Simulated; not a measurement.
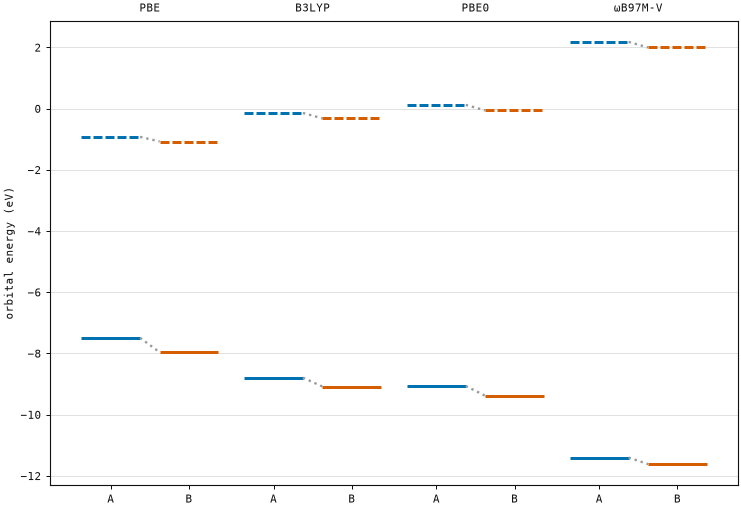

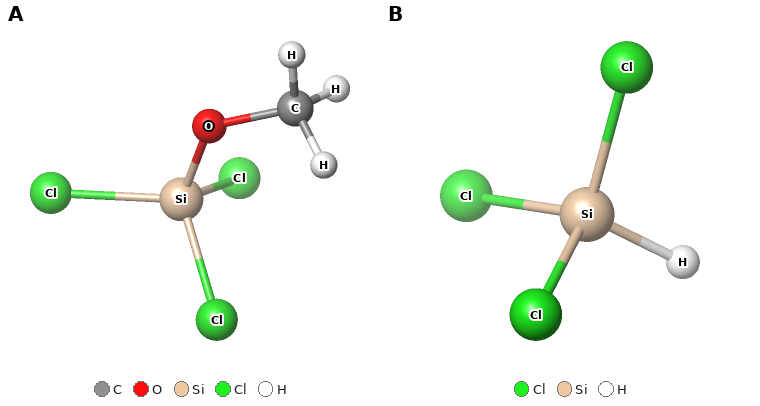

One change: A, CH₃Cl₃OSi (SMILES CO[Si](Cl)(Cl)Cl), becomes B, SiHCl₃ (SMILES Cl[SiH](Cl)Cl). CH₃O (bound through O) on Si is replaced by H. HOMO (solid) and LUMO (dashed) computed in def2-TZVPP at PBE0-D4/def2-TZVP geometries, both minima by their frequencies, gas phase. Empty levels above zero depend strongly on the basis.

What does the change do to HOMO and LUMO?

PBE: the HOMO falls by 0.47 eV, the LUMO falls by 0.15 eV, and the separation goes from 6.57 to 6.89 eV. B3LYP: the HOMO falls by 0.29 eV, the LUMO falls by 0.18 eV, and the separation goes from 8.65 to 8.76 eV. PBE0: the HOMO falls by 0.32 eV, the LUMO falls by 0.18 eV, and the separation goes from 9.19 to 9.33 eV. ωB97M-V: the HOMO falls by 0.21 eV, the LUMO falls by 0.18 eV, and the separation goes from 13.58 to 13.62 eV.

Do the functionals agree on the effect?

They agree on the direction for both levels; the HOMO shift lies between −0.47 and −0.21 eV and the LUMO shift between −0.18 and −0.15 eV, while the separations themselves differ by up to 7.0 eV between functionals.
